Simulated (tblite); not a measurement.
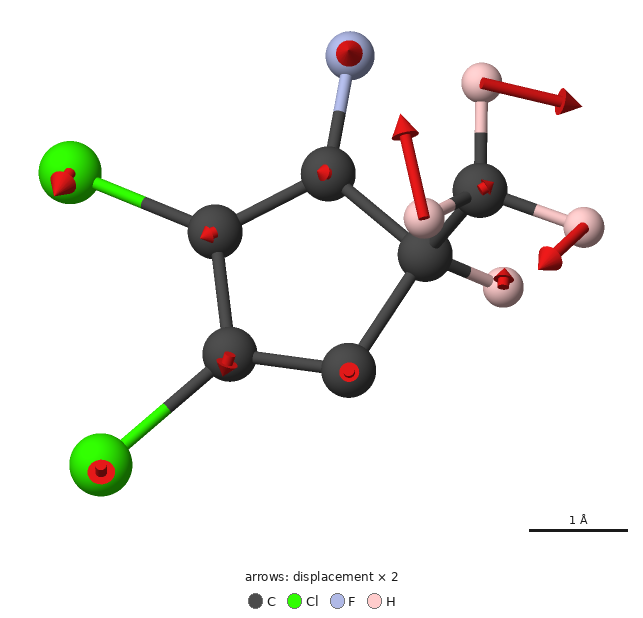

A relaxation of C₆H₄Cl₂F (multiplicity 2). The starting structure is drawn; red arrows show the displacements, 2 times their true length. The two geometries are superimposed by the best rigid fit.

Style: ball-and-stick. Shown at a tilt.

All numbers below come from GFN2-xTB geometry optimisation, gas phase in tblite 0.8.0. 

Describe the change and its energy.

Answer. The energy falls by 12.1 kcal/mol in 60 geometry steps. The largest move after the best rigid fit is that of an H atom, 0.57 Å. By element the largest moves are H 0.57 Å, Cl 0.21 Å, F 0.19 Å, C 0.13 Å. Near-neighbour distances that change, for instance: C–Cl 1.772 → 1.699 Å, C–H 1.135 → 1.086 Å, C–C 1.448 → 1.488 Å, C–C 1.302 → 1.342 Å. Among the angles between lasting bonds that change: C–C–Cl 124.7° → 131.4°, C–C–C 108.0° → 114.6°, C–C–C 106.9° → 113.5°. Among other motions, torsion angles change about C–C by about 30°.

The GFN2-xTB geometry optimisation behind this (13 atoms in its input) needed 0.48 s of wall time on one thread of Arm Neoverse V1, with a peak memory of 0.18 GiB. The host was shared with other jobs.
